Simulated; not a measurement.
# Atoms in ZnCdSe₂

ZnCdSe₂ (space group P4̄m2, No. 115), a = 4.071 Å and c = 5.844 Å. The picture shows the structure after relaxing cell and atoms with LDA.

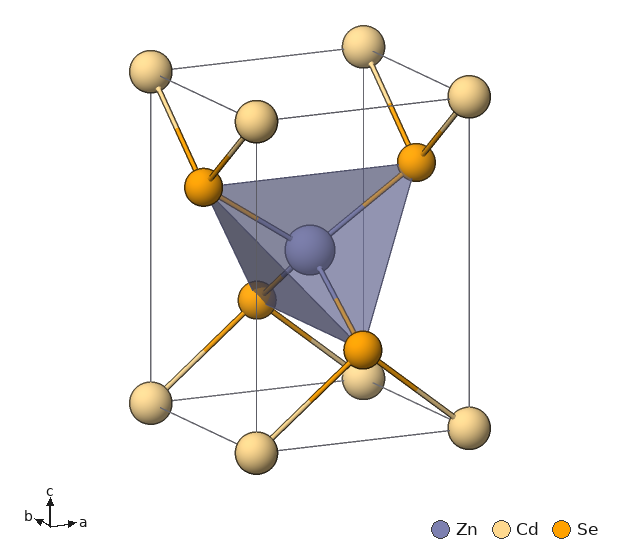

The Zn atoms sit inside the shaded polyhedra. The frame is the conventional cell.

Around each Zn lie four Se, at the corners of a tetrahedron, 2.43 Å away. Around each Cd lie four Se, at the corners of a tetrahedron, 2.59 Å away. The ZnSe₄ tetrahedra share corners with one another. The CdSe₄ tetrahedra share corners with one another. Each Se is bound to two Cd and two Zn. The bonds link all atoms into one three-dimensional net.

With 1 formula unit in a cell of 96.8 Å³ the density is 5.76 g/cm³. The structure was constructed for the calculation and doesn't come from an experiment.

Measured cost: 33 s on 8 threads of Intel Xeon at 2.70GHz, shared host (cell relaxation, LDA, ZnCdSe2, 8 atoms, k-mesh 6×6×6, cutoff 420 eV).
